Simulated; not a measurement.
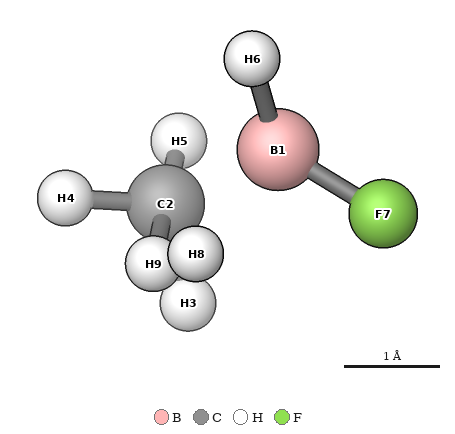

*The input geometry (ball-and-stick view, seen at a tilt; atoms are numbered from 1 in the order of the input).*

## CH6BF: geometry relaxation

System: CH6BF.
Method: RKS PBE-D4/def2-SVP.

The input holds or restrains some coordinates. It belongs to a series of runs on one base structure; here: pulled along the bonds that form and break, towards end A. Figures and captions count atoms from 1; the log counts them from 0 in places.

Output
```
The last accepted step is kept in [file] (removed where the run ends without a failure and the disk answers)
Engine: dft, aarch64-unknown-linux-gnu
Functional definition: PBE
  parameter kappa = 0.804
  parameter beta = 0.06672455060314922
  exchange = pbe_x(kappa = kappa, mu = beta*pi^2/3)
  correlation = pbe_c(beta = beta)
808 factors; their error is unknown
mean field evaluation 1: about -4510.0777 eV, gradient 5.2e1 eV
mean field evaluation 2: about -4500.9994 eV, gradient 7.4e1 eV
mean field evaluation 4: about -4516.4058 eV, gradient 5.2e0 eV
mean field evaluation 8: about -4516.4455 eV, gradient 1.6e-1 eV
mean field evaluation 16: about -4516.4456 eV, gradient 1.5e-5 eV
mean field -4516.44561140 eV, -165.9763148621 hartree, gradient 1.5e-5 eV, S^2 0.000000; 0 other end points of the search recorded, 0 dependent functions left out
the calculation of the forces begins
reference -4516.44564106 eV, -165.9763159522 hartree; 13, 13 occupied and 59, 59 virtual orbitals, 808 factors
relax step   1: F+E_penalty+E_count = -4516.54644831 eV  Δ(F+E_penalty+E_count) = +0.000e0 eV  max|allowed force component| = 3.796e0 eV/Å  E_restraint = 29.71140076 eV  max|allowed force component, restraints' pulls added| = 2.982e1 eV/Å  Δτ_max = 0.0000 Å  (26 SCF iters, accepted)
  distance B 0 - H 7 = 1.4900 Å
  distance H 8 - C 1 = 1.3201 Å
  distance B 0 - C 1 = 1.9500 Å
  distance H 8 - H 7 = 0.9216 Å
these checks for a lower state are left out or cut short: starts, cluster_reference, orbital_swaps, neighbouring_geometries, increment
808 factors; their error is unknown
mean field -4517.40915365 eV, -166.0117243867 hartree, gradient 1.7e-5 eV, S^2 0.000000; 0 other end points of the search recorded, 0 dependent functions left out
the calculation of the forces begins
reference -4517.40918263 eV, -166.0117254517 hartree; 13, 13 occupied and 59, 59 virtual orbitals, 808 factors
relax step   2: F+E_penalty+E_count = -4517.51287573 eV  Δ(F+E_penalty+E_count) = -9.664e-1 eV  max|allowed force component| = 2.770e0 eV/Å  E_restraint = 14.31578183 eV  max|allowed force component, restraints' pulls added| = 2.086e1 eV/Å  Δτ_max = 0.1949 Å  (34 SCF iters, accepted)
  distance B 0 - H 7 = 1.7787 Å
  distance H 8 - C 1 = 1.6093 Å
  distance B 0 - C 1 = 1.8819 Å
  distance H 8 - H 7 = 0.7610 Å
these checks for a lower state are left out or cut short: starts, cluster_reference, orbital_swaps, neighbouring_geometries, increment
808 factors; their error is unknown
mean field evaluation 32: about -4517.6052 eV, gradient 1.3e-5 eV
mean field -4517.60516297 eV, -166.0189275965 hartree, gradient 1.3e-5 eV, S^2 0.000000; 0 other end points of the search recorded, 0 dependent functions left out
the calculation of the forces begins
reference -4517.60519199 eV, -166.0189286627 hartree; 13, 13 occupied and 59, 59 virtual orbitals, 808 factors
relax step   3: F+E_penalty+E_count = -4517.70750162 eV  Δ(F+E_penalty+E_count) = -1.946e-1 eV  max|allowed force component| = 4.971e0 eV/Å  E_restraint = 5.05809353 eV  max|allowed force component, restraints' pulls added| = 1.207e1 eV/Å  Δτ_max = 0.1948 Å  (34 SCF iters, accepted)
  distance B 0 - H 7 = 2.0411 Å
  distance H 8 - C 1 = 1.8863 Å
  distance B 0 - C 1 = 1.7884 Å
  distance H 8 - H 7 = 0.6798 Å
these checks for a lower state are left out or cut short: starts, cluster_reference, orbital_swaps, neighbouring_geometries, increment
808 factors; their error is unknown
mean field -4518.28651970 eV, -166.0439669943 hartree, gradient 1.9e-5 eV, S^2 0.000000; 0 other end points of the search recorded, 0 dependent functions left out
the calculation of the forces begins
reference -4518.28654930 eV, -166.0439680820 hartree; 13, 13 occupied and 59, 59 virtual orbitals, 808 factors
relax step   4: F+E_penalty+E_count = -4518.38701886 eV  Δ(F+E_penalty+E_count) = -6.795e-1 eV  max|allowed force component| = 3.823e0 eV/Å  E_restraint = 0.93166112 eV  max|allowed force component, restraints' pulls added| = 5.379e0 eV/Å  Δτ_max = 0.1949 Å  (27 SCF iters, accepted)
  distance B 0 - H 7 = 2.2545 Å
  distance H 8 - C 1 = 2.1179 Å
  distance B 0 - C 1 = 1.6757 Å
  distance H 8 - H 7 = 0.6937 Å
these checks for a lower state are left out or cut short: starts, cluster_reference, orbital_swaps, neighbouring_geometries, increment
808 factors; their error is unknown
mean field -4519.13017691 eV, -166.0749708251 hartree, gradient 4.1e-6 eV, S^2 0.000000; 0 other end points of the search recorded, 0 dependent functions left out
the calculation of the forces begins
reference -4519.13020675 eV, -166.0749719214 hartree; 13, 13 occupied and 59, 59 virtual orbitals, 808 factors
relax step   5: F+E_penalty+E_count = -4519.22922330 eV  Δ(F+E_penalty+E_count) = -8.422e-1 eV  max|allowed force component| = 2.120e0 eV/Å  E_restraint = 0.06562915 eV  max|allowed force component, restraints' pulls added| = 1.888e0 eV/Å  Δτ_max = 0.1944 Å  (28 SCF iters, accepted)
  distance B 0 - H 7 = 2.3688 Å
  distance H 8 - C 1 = 2.2960 Å
  distance B 0 - C 1 = 1.5943 Å
  distance H 8 - H 7 = 0.7208 Å
these checks for a lower state are left out or cut short: starts, cluster_reference, orbital_swaps, neighbouring_geometries, increment
808 factors; their error is unknown
mean field -4519.37226788 eV, -166.0838675039 hartree, gradient 2.4e-5 eV, S^2 0.000000; 0 other end points of the search recorded, 0 dependent functions left out
the calculation of the forces begins
reference -4519.37229763 eV, -166.0838685972 hartree; 13, 13 occupied and 59, 59 virtual orbitals, 808 factors
relax step   6: F+E_penalty+E_count = -4519.47126245 eV  Δ(F+E_penalty+E_count) = -2.420e-1 eV  max|allowed force component| = 1.894e0 eV/Å  E_restraint = 0.05664850 eV  max|allowed force component, restraints' pulls added| = 1.055e0 eV/Å  Δτ_max = 0.1487 Å  (27 SCF iters, accepted)
  distance B 0 - H 7 = 2.3985 Å
  distance H 8 - C 1 = 2.3147 Å
  distance B 0 - C 1 = 1.5857 Å
  distance H 8 - H 7 = 0.7190 Å
these checks for a lower state are left out or cut short: starts, cluster_reference, orbital_swaps, neighbouring_geometries, increment
808 factors; their error is unknown
mean field -4519.40282242 eV, -166.0849903628 hartree, gradient 1.9e-5 eV, S^2 0.000000; 0 other end points of the search recorded, 0 dependent functions left out
the calculation of the forces begins
reference -4519.40285220 eV, -166.0849914572 hartree; 13, 13 occupied and 59, 59 virtual orbitals, 808 factors
relax step   7: F+E_penalty+E_count = -4519.50183806 eV  Δ(F+E_penalty+E_count) = -3.058e-2 eV  max|allowed force component| = 1.612e0 eV/Å  E_restraint = 0.06597127 eV  max|allowed force component, restraints' pulls added| = 7.894e-1 eV/Å  Δτ_max = 0.1229 Å  (26 SCF iters, accepted)
  distance B 0 - H 7 = 2.3918 Å
  distance H 8 - C 1 = 2.3218 Å
  distance B 0 - C 1 = 1.5862 Å
  distance H 8 - H 7 = 0.7238 Å
these checks for a lower state are left out or cut short: starts, cluster_reference, orbital_swaps, neighbouring_geometries, increment
808 factors; their error is unknown
mean field evaluation 64: about -4519.4532 eV, gradient 9.3e-5 eV
mean field -4519.45323403 eV, -166.0868429551 hartree, gradient 1.5e-5 eV, S^2 0.000000; 0 other end points of the search recorded, 0 dependent functions left out
the calculation of the forces begins
reference -4519.45326393 eV, -166.0868440541 hartree; 13, 13 occupied and 59, 59 virtual orbitals, 808 factors
relax step   8: F+E_penalty+E_count = -4519.55199717 eV  Δ(F+E_penalty+E_count) = -5.016e-2 eV  max|allowed force component| = 1.494e0 eV/Å  E_restraint = 0.06954532 eV  max|allowed force component, restraints' pulls added| = 2.759e-1 eV/Å  Δτ_max = 0.2000 Å  (26 SCF iters, accepted)
  distance B 0 - H 7 = 2.3907 Å
  distance H 8 - C 1 = 2.3194 Å
  distance B 0 - C 1 = 1.5827 Å
  distance H 8 - H 7 = 0.7252 Å
these checks for a lower state are left out or cut short: starts, cluster_reference, orbital_swaps, neighbouring_geometries, increment
808 factors; their error is unknown
mean field -4519.45304599 eV, -166.0868360447 hartree, gradient 1.5e-5 eV, S^2 0.000000; 0 other end points of the search recorded, 0 dependent functions left out
the calculation of the forces begins
reference -4519.45307599 eV, -166.0868371474 hartree; 13, 13 occupied and 59, 59 virtual orbitals, 808 factors
relax step   9: F+E_penalty+E_count = -4519.55176552 eV  Δ(F+E_penalty+E_count) = +2.317e-4 eV  max|allowed force component| = 1.611e0 eV/Å  E_restraint = 0.06300388 eV  max|allowed force component, restraints' pulls added| = 8.374e-2 eV/Å  Δτ_max = 0.0293 Å  (26 SCF iters, accepted)
```

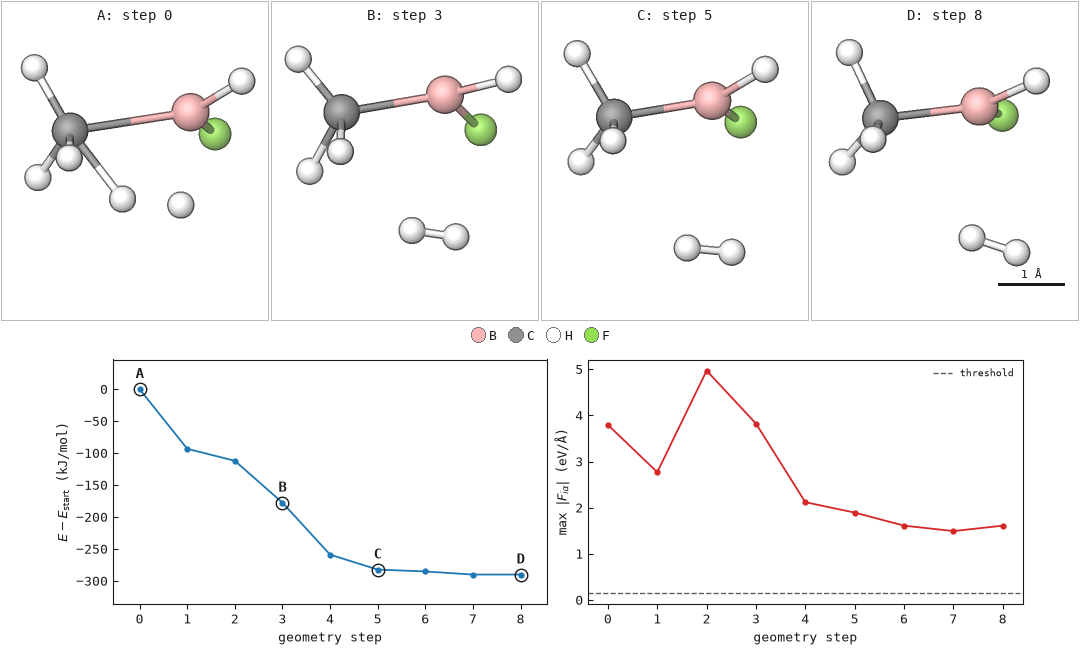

*Frames of the restrained relaxation (ball-and-stick view, seen at a tilt) above the curves, on which the letters mark them (the first geometry is step 0 here and step 1 in the log).*

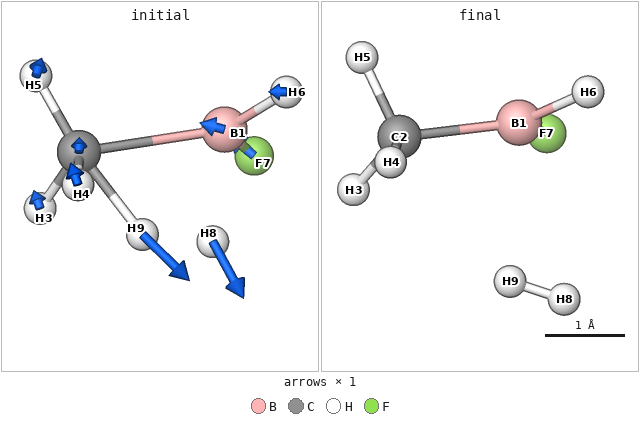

*Before (left) and after (right) the restrained relaxation, at one scale (ball-and-stick view, seen at a tilt). The blue arrows give the displacements, at true length.*

After 8 geometry steps the energy has fallen by 290.0 kJ/mol. The largest force component goes from 3.8 to 1.6 eV/Å. H8 moves most after the best rigid fit: 0.86 Å. Largest moves by element: H 0.86 Å, F 0.45 Å, B 0.34 Å, C 0.21 Å. Distances before and after: C2–H9 1.320 → 2.319 Å, B1–C2 1.950 → 1.586 Å, H8–H9 0.922 → 0.723 Å, B1–H6 1.190 → 1.220 Å. Among the angles that change: B1–C2–H3 109.5° → 114.1°, H6–B1–F7 120.0° → 116.0°, H4–C2–H5 109.4° → 105.6°. (Atoms are counted from 1 in the order of the input.)

```
  distance B 0 - H 7 = 2.3924 Å
  distance H 8 - C 1 = 2.3195 Å
  distance B 0 - C 1 = 1.5862 Å
  distance H 8 - H 7 = 0.7226 Å
808 factors; their error is unknown
mean field -4519.45304599 eV, -166.0868360447 hartree, gradient 1.5e-5 eV, S^2 0.000000; 1 other end points of the search recorded, 0 dependent functions left out
the calculation of the forces begins
reference -4519.45307599 eV, -166.0868371474 hartree; 13, 13 occupied and 59, 59 virtual orbitals, 808 factors
Total energy: -4519.55179553 eV, -166.0904650235 hartree
Atom 0 at     0.001592     0.126702     0.293645 Å, force     0.045449     0.119229     0.451946 eV/Å
Atom 1 at    -0.001498     0.223963     1.876858 Å, force     0.006067     0.238945    -0.275177 eV/Å
Atom 2 at    -0.980294    -0.007301     2.343439 Å, force     0.009631    -0.000506    -0.025866 eV/Å
Atom 3 at     0.795732    -0.383195     2.347495 Å, force     0.017488    -0.022548     0.010990 eV/Å
Atom 4 at     0.235600     1.282862     2.135234 Å, force    -0.011475     0.005194    -0.016795 eV/Å
Atom 5 at     1.015467    -0.001744    -0.372735 Å, force     0.046323    -0.010169    -0.020777 eV/Å
Atom 6 at    -1.128479     0.331236    -0.391003 Å, force    -0.083742     0.023815    -0.025121 eV/Å
Atom 7 at    -0.195639    -2.257473     0.317328 Å, force     0.013277    -1.036058    -1.610980 eV/Å
Atom 8 at    -0.205380    -1.887050     0.937638 Å, force    -0.043018     0.682098     1.511779 eV/Å
Dipole moment:     0.091246    -0.063131     0.217339 e Å
```

Trajectory as extended XYZ (Å, eV, eV/Å), 9 frames, from step=1 to step=9
```
9
Properties=species:S:1:pos:R:3:forces:R:3 step=1 energy=-4516.54645
B     0.0000    0.0000    0.0000   -0.1585  -1.9846   3.7955
C     0.0000    0.0000    1.9500    0.0994   3.4815  -0.8261
H    -0.9996   -0.3092    2.3205   -0.1483   0.3120   0.1848
H     0.7676   -0.7111    2.3205    0.4152   0.3281   0.2833
H     0.2320    1.0203    2.3205    0.0022  -0.0657   0.5744
H     1.0305    0.0000   -0.5950    0.7023   0.1071   0.0623
F    -1.1431    0.0000   -0.6600   -1.2159   1.1421  -0.4510
H    -0.1908   -1.4011    0.4698    0.3097  -2.1412  -0.5341
H    -0.1595   -1.1709    1.3616   -0.0062  -1.1792  -3.0890
9
Properties=species:S:1:pos:R:3:forces:R:3 step=2 energy=-4517.51288
B     0.0069    0.1274    0.0524   -0.5903  -1.5106   2.7703
C     0.0127    0.1155    1.9343   -0.5578  -1.4546  -2.0239
H    -0.9892   -0.2938    2.3165    0.7138   0.8982  -0.3807
H     0.7609   -0.6880    2.3146   -0.4065   1.4417  -0.5041
H     0.2382    1.0499    2.3377    0.4583   2.2365   1.3623
H     1.0336    0.0033   -0.5878    0.1943   0.3042   0.1426
F    -1.1393    0.0134   -0.6519    0.2936   0.8828   0.4737
H    -0.2082   -1.5734    0.5265   -0.0674  -1.7575  -1.3004
H    -0.1785   -1.3264    1.2456   -0.0380  -1.0406  -0.5399
9
Properties=species:S:1:pos:R:3:forces:R:3 step=3 energy=-4517.70750
B     0.0141    0.2539    0.1158   -0.5360  -2.3933   1.1818
C     0.0215    0.2193    1.9038   -1.2696  -4.9709  -2.4426
H    -0.9721   -0.2769    2.3056    1.1410   1.4927  -0.7029
H     0.7476   -0.6593    2.2998   -0.6916   2.1837  -0.9919
H     0.2471    1.0958    2.3593    0.7637   3.4408   1.9698
H     1.0300    0.0096   -0.5823   -0.2382   0.8285   0.5776
F    -1.1219    0.0228   -0.6353    0.9632   1.1757   1.2183
H    -0.2281   -1.7280    0.5390   -0.2430  -2.0974  -3.9105
H    -0.2011   -1.5092    1.1821    0.1105   0.3402   3.1005
9
Properties=species:S:1:pos:R:3:forces:R:3 step=4 energy=-4518.38702
B     0.0317    0.3098    0.1800   -0.7379  -2.4313  -0.0813
C     0.0175    0.2857    1.8554   -0.7388  -3.8230  -0.7169
H    -0.9471   -0.2340    2.2825    0.8611   1.5201  -0.8007
H     0.7309   -0.5982    2.2651   -0.5680   2.0726  -1.1263
H     0.2599    1.1629    2.3919    0.3267   1.6414   0.9177
H     1.0155    0.0446   -0.5566   -0.0671   0.9243   0.7067
F    -1.0987    0.0632   -0.5972    1.0080   1.1301   1.4712
H    -0.2497   -1.9038    0.5018   -0.1955  -1.3564  -3.0324
H    -0.2228   -1.7021    1.1650    0.1116   0.3221   2.6620
9
Properties=species:S:1:pos:R:3:forces:R:3 step=5 energy=-4519.22922
B     0.0639    0.2376    0.2299   -1.9865  -0.2196  -0.2849
C     0.0091    0.2964    1.8221   -0.0648  -2.1196   0.4372
H    -0.9691   -0.1323    2.2323    0.6009   0.7590  -0.4835
H     0.7626   -0.5046    2.1992   -0.5322   1.1209  -0.4803
H     0.2600    1.2030    2.3801    0.0884   0.5795  -0.0635
H     1.0143    0.1402   -0.4850    0.7853   0.1521  -0.0560
F    -1.1015    0.1716   -0.5246    1.1524   0.2976   1.1478
H    -0.2805   -2.0934    0.4724   -0.1927  -0.7525  -1.7835
H    -0.2218   -1.8904    1.1616    0.1492   0.1826   1.5668
9
Properties=species:S:1:pos:R:3:forces:R:3 step=6 energy=-4519.47126
B     0.0243    0.2222    0.2477   -0.1330  -0.1569   0.6160
C     0.0142    0.2055    1.8333   -0.1973   1.1943  -0.6337
H    -0.9752   -0.0749    2.2164   -0.2192  -0.1194   0.3091
H     0.8022   -0.4551    2.2026    0.3113  -0.3231   0.2571
H     0.2652    1.2273    2.2334   -0.1027  -0.2907  -0.1824
H     1.0539    0.2257   -0.3764    0.3386   0.0743  -0.3195
F    -1.1054    0.2140   -0.4719    0.0471   0.1357   0.1575
H    -0.3078   -2.1444    0.4519   -0.2347  -0.6552  -1.8945
H    -0.2343   -1.9923    1.1508    0.1898   0.1410   1.6903
9
Properties=species:S:1:pos:R:3:forces:R:3 step=7 energy=-4519.50184
B     0.0491    0.1332    0.2633   -0.3277   0.8675   0.5903
C    -0.0112    0.2333    1.8452    0.4996  -0.2321  -0.1473
H    -0.9705   -0.0820    2.3028   -0.0146   0.0795  -0.1144
H     0.8063   -0.4008    2.2534   -0.0303   0.0969   0.2031
H     0.2163    1.2686    2.1886   -0.0277  -0.0138  -0.1395
H     1.0766    0.1614   -0.4020   -0.0211  -0.2609   0.0634
F    -1.0955    0.2767   -0.4112   -0.0744  -0.1627  -0.2974
H    -0.3431   -2.2223    0.3994   -0.3645  -0.8231  -1.6118
H    -0.1910   -1.9401    1.0483    0.3608   0.4487   1.4537
9
Properties=species:S:1:pos:R:3:forces:R:3 step=8 energy=-4519.55200
B    -0.0031    0.1318    0.2953   -0.1212  -0.0513   0.5605
C    -0.0055    0.2271    1.8751    0.0081   0.2952  -0.1275
H    -0.9817    0.0106    2.3572    0.0289   0.0365  -0.0808
H     0.7836   -0.3914    2.3457    0.0322  -0.0233  -0.0208
H     0.2600    1.2813    2.1303   -0.0450  -0.0152  -0.0026
H     1.0102   -0.0045   -0.3527    0.2087   0.0349  -0.1784
F    -1.1363    0.3034   -0.3914   -0.0848   0.0945  -0.0631
H    -0.1693   -2.2531    0.3053    0.1078  -0.9891  -1.4941
H    -0.2207   -1.8770    0.9232   -0.1348   0.6177   1.4067
9
Properties=species:S:1:pos:R:3:forces:R:3 step=9 energy=-4519.55177
B     0.0016    0.1267    0.2936    0.0454   0.1192   0.4519
C    -0.0015    0.2240    1.8769    0.0061   0.2389  -0.2752
H    -0.9803   -0.0073    2.3434    0.0096  -0.0005  -0.0259
H     0.7957   -0.3832    2.3475    0.0175  -0.0225   0.0110
H     0.2356    1.2829    2.1352   -0.0115   0.0052  -0.0168
H     1.0155   -0.0017   -0.3727    0.0463  -0.0102  -0.0208
F    -1.1285    0.3312   -0.3910   -0.0837   0.0238  -0.0251
H    -0.1956   -2.2575    0.3173    0.0133  -1.0361  -1.6110
H    -0.2054   -1.8870    0.9376   -0.0430   0.6821   1.5118
```

This output came from the following input.

Input
```yaml
crystal:
  periodic: [false, false, false]
  atoms:
    - { symbol: B, position_ang: [0.0, 0.0, 0.0] }
    - { symbol: C, position_ang: [0.0, 0.0, 1.95] }
    - { symbol: H, position_ang: [-0.9996, -0.3092, 2.3205] }
    - { symbol: H, position_ang: [0.7676, -0.7111, 2.3205] }
    - { symbol: H, position_ang: [0.232, 1.0203, 2.3205] }
    - { symbol: H, position_ang: [1.0305, 0.0, -0.595] }
    - { symbol: F, position_ang: [-1.1431, 0.0, -0.66] }
    - { symbol: H, position_ang: [-0.1908, -1.4011, 0.4698] }
    - { symbol: H, position_ang: [-0.1595, -1.1709, 1.3616] }
basis:
  gaussian: { orbitals: def2-SVP }
hamiltonian:
  xc: pbe
  dispersion: d4
relax:
  f_tol: 0.15
  max_steps: 25
  restrain:
    - { distance: [0, 7], at: 2.39, k: 30.0 }
    - { distance: [8, 1], at: 2.31, k: 30.0 }
    - { distance: [0, 1], at: 1.6, k: 30.0 }
    - { distance: [8, 7], at: 0.66, k: 30.0 }
```

Launch command:
```bash
dft run input.yaml --threads 1 --pin off --max-ram 2048MiB --backend cpu --events-out ev --progress --plain --runs-dir out
```

Results in brief

```tsv
quantity	value
outcome	converged under the restraints of the input
total energy	−4519.5518 eV
mean-field energy	−4519.4531 eV
largest force (length of the vector) at the end, held atoms and coordinates included	1.915 eV/Å
hardware	1 thread of Arm Neoverse V2, 24 GiB of memory available, shared host
wall time	14 s
peak memory	0.13 GiB
```
